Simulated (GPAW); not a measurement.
# Charge redistribution in Ni₃Pt

Ni₃Pt (space group Pm3̄m, No. 221), a = 3.666 Å. Plotted is the PBE density from GPAW (a 450 eV cutoff and 6 × 6 × 6 k-points) minus the superposed densities of free spherical atoms, in a plane that holds the shortest Pt–Ni distance. The cell and the atoms were relaxed with PBE first. The run is spin-polarised and started ferromagnetic. Red marks more electrons than in the free atoms, blue fewer; grey discs hide the 0.65 Å about each nucleus in or near the plane.

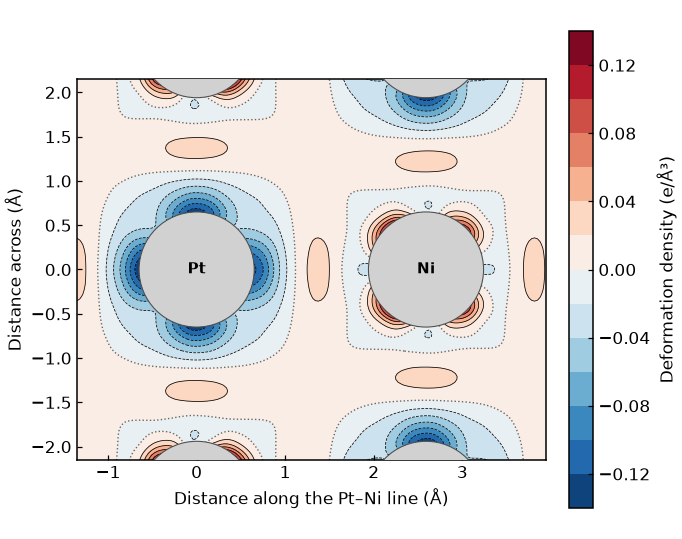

Pt and Ni are 2.59 Å apart, and the deformation density between them is highest about halfway, at 0.031 e/Å³. There is no strong ridge between the nuclei, as is usual for metals, whose bonding electrons are spread over the whole crystal. In the whole cell, more than half an ångström from the nuclei, the deformation density runs from −0.234 to 0.299 e/Å³. Whether Ni₃Pt takes this structure at room conditions isn't tested here.

Values given without a source come from calculations.

The run (GPAW, SCF and density, PBE, spin-polarised, Ni3Pt, 4 atoms, k-mesh 6×6×6, cutoff 450 eV) took 35 s on 4 MPI ranks of Arm Neoverse N1, shared host.
